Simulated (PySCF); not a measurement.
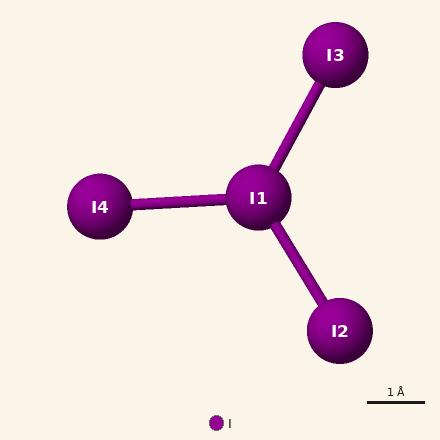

The atoms are numbered. The geometry was computed by an optimisation with PBE0/def2-SVP with core potentials.

What are the angles I2–I1–I3?

```json
{"angle": "I2–I1–I3", "degrees": "120.0"}
```

Its softest mode lies under 30 cm⁻¹, so another, bent or twisted shape can't be ruled out.

Run time: the calculation behind this (4 atoms in its input) took 26 s of wall time on 4 threads (processor not recorded).
